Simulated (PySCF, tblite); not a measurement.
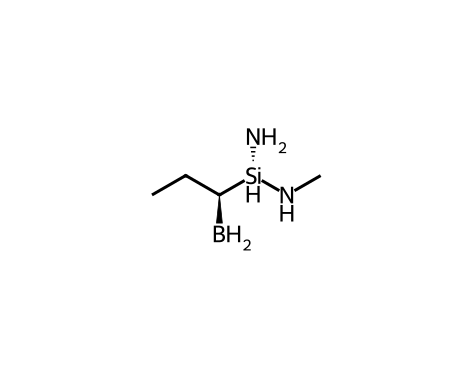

Skeletal drawing of a molecule.

> Transcribe the drawing into SMILES.

B[C@@H](CC)[Si@H](N)NC

> What is the molecular formula?

C4H15BN2Si.

> An optimisation with GFN2-xTB gave a structure of which point group?

C1.

More results for the same structure follow; atom numbers are the same in all pictures, views and colours differ. Computed geometry: GFN2-xTB optimisation. A GFN2-xTB frequency run at this geometry shows a minimum.

## Geometry

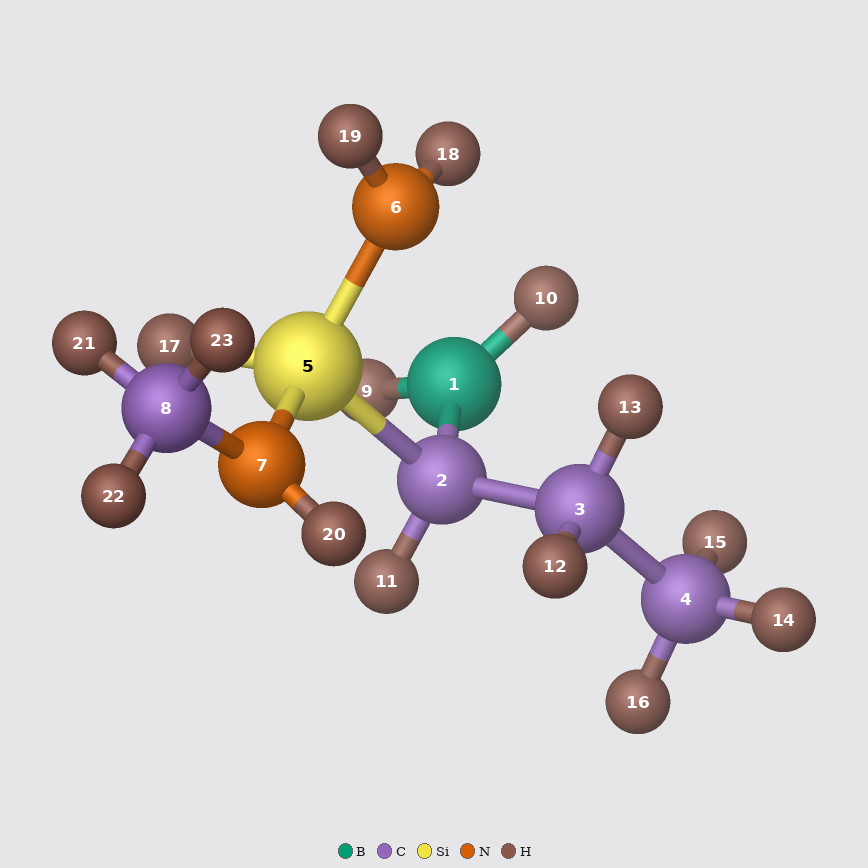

Atoms carry their numbers in the input. A GFN2-xTB frequency run at this geometry shows a minimum.

Give the bond lengths. Leave out bonds to hydrogen.

```
  bond  length (Å)   order
 B1–C2       1.535  single
 C2–C3       1.528  single
C2–Si5       1.923  single
 C3–C4       1.526  single
Si5–N6       1.730  single
Si5–N7       1.717  single
 N7–C8       1.440  single
```

## Electronic properties

A GFN2-xTB frequency run at this geometry shows a minimum. Method: PBE0/pcSseg-1, gas phase (PySCF 2.14.0).

> Give the HOMO energy (Kohn–Sham orbital) at this level.

−6.72 eV.

> Estimate the dipole moment.

1.80 D.

> Give the HOMO–LUMO gap at this level.

5.58 eV.

## Quadrupole coupling

A GFN2-xTB frequency run at this geometry shows a minimum. Electric field gradients from the ground-state density, PBE0/pcSseg-1 (PySCF 2.14.0), non-relativistic apart from any core potentials.

Give the largest field-gradient component, the quadrupole coupling constant and the asymmetry for 11B at B1 (Q = 40.59 mb), 14N at N6 (Q = 20.44 mb), 14N at N7 (Q = 20.44 mb), 2H at H9 (Q = 2.86 mb), 2H at H10 (Q = 2.86 mb).

```
atom  V_zz (a.u.)  e²qQ/h (MHz)     η
  B1        0.595          5.67  0.05
  N6       −0.922         −4.43  0.37
  N7       −1.060         −5.09  0.38
  H9        0.242         0.162  0.12
 H10        0.240         0.161  0.13
```

## NMR shielding

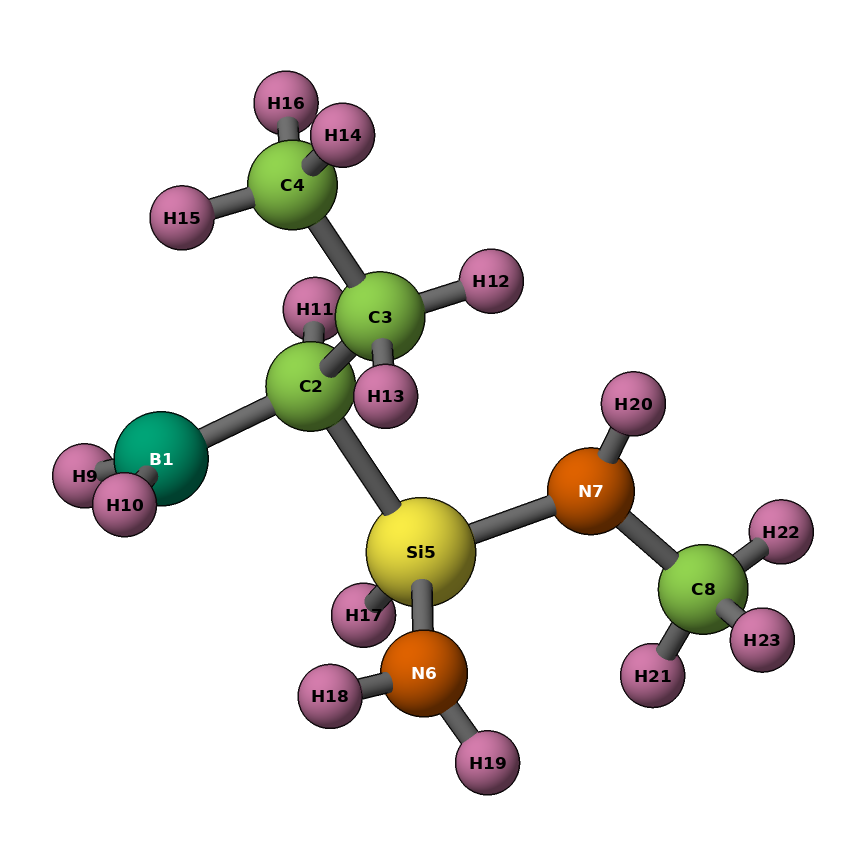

A GFN2-xTB frequency run at this geometry shows a minimum. Properties computed with GIAO PBE0/pcSseg-1 NMR shielding, non-relativistic, gas phase (PySCF 2.14.0). Principal shieldings σ11 ≤ σ22 ≤ σ33, span Ω = σ33 − σ11, skew κ = 3(σiso − σ22)/Ω.

Give the shielding tensors of the B atoms.

| atom | σ11 | σ22 | σ33 | σiso | Ω | κ |
| --- | --- | --- | --- | --- | --- | --- |
| B1 | −69.6 | −10.2 | 130.4 | 16.9 | 200.0 | 0.41 |

Shieldings and span in ppm.

## Charges

The questions are on IAO charges. A GFN2-xTB frequency run at this geometry shows a minimum. Properties computed with PBE0/pcSseg-1, gas phase (PySCF 2.14.0).

List the IAO charges.

```csv
atom,value (e)
B1,−0.01
C2,−0.49
C3,−0.23
C4,−0.41
Si5,1.15
N6,−0.86
N7,−0.67
C8,−0.30
H9,0.01
H10,0.00
H11,0.16
H12,0.12
H13,0.14
H14,0.14
H15,0.14
H16,0.13
H17,−0.18
H18,0.26
H19,0.26
H20,0.25
H21,0.14
H22,0.14
H23,0.12
```

The geometry is semi-empirical. Around B, Si such bond lengths and angles can be off by a tenth of an ångström or more and by several degrees, and values that hang on the shape move with them.

Wall times with 23 atoms in the input: PBE0/pcSseg-1 NMR shielding in PySCF, 84 s, on one thread of Arm Neoverse N1. The hosts were shared, so the times are rough.
